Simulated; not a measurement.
# Infrared and Raman spectrum of NaH from first principles

NaH (space group P6₃/mmc, No. 194), a = 3.345 Å and c = 5.886 Å. Zone-centre modes computed with PBE by linear response (a plane-wave cutoff of 420 eV and 9 × 9 × 4 k-points), at the computed lattice constants. Each line is drawn with a width of 6 cm⁻¹, chosen for the plot; the lines are those of transverse modes, and the longitudinal ones of polar modes lie higher.

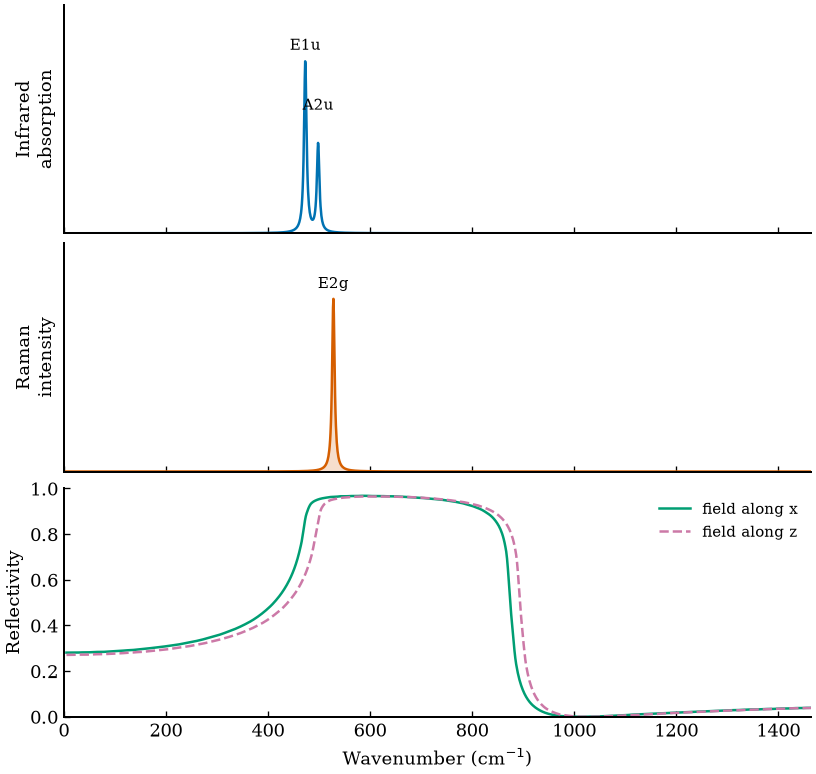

## Questions

1. At which wavenumber is the strongest infrared line?
2. How many lines does the infrared spectrum show, counting those above 3 % of the strongest?
3. Is there a mode that shows in both spectra, and what does that say about the crystal?

## Answers

1. 473.0 cm⁻¹.
2. Two, although there are 9 optical modes at the zone centre.
3. No. That fits a crystal with a centre of inversion.

With the field along x more than 80 % of the light is reflected from about 470 to 860 cm⁻¹: the reststrahlen band. The reflectivity treats each mode as an oscillator whose damping is assumed to be 2 % of its frequency.

This is a hypothetical crystal: its structure was drawn up for calculations, not measured.

The run (DFPT phonons and Raman tensors, PBE, NaH, 4 atoms, k-mesh 9×9×4, cutoff 420 eV) took 3.1 min on 4 threads of Arm Neoverse V1, shared host.
